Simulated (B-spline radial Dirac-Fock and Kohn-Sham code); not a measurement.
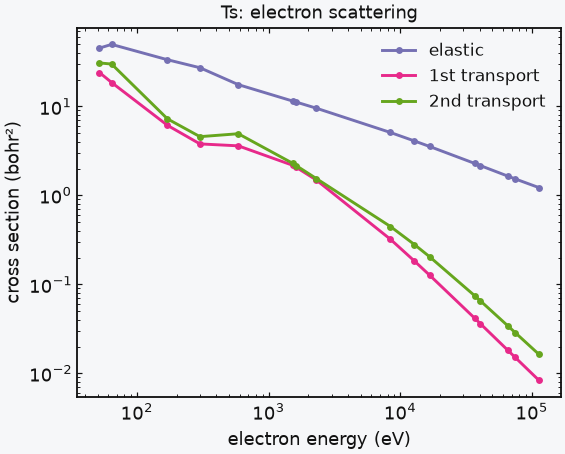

Integrated elastic and transport cross sections for electrons against energy. System: neutral tennessine. The calculation used Dirac partial waves in the static Dirac–Fock field with Furness–McCarthy exchange, no polarisation or absorption (a radial B-spline solver).

**What are the elastic and first transport cross sections at 1.52 keV?**

11.5 and 2.18 bohr².

**Why does the transport cross section fall faster?**

It weights each event by 1 − cos θ, and fast electrons are deflected by small angles: at 113 keV it is 150 times smaller than the elastic one.
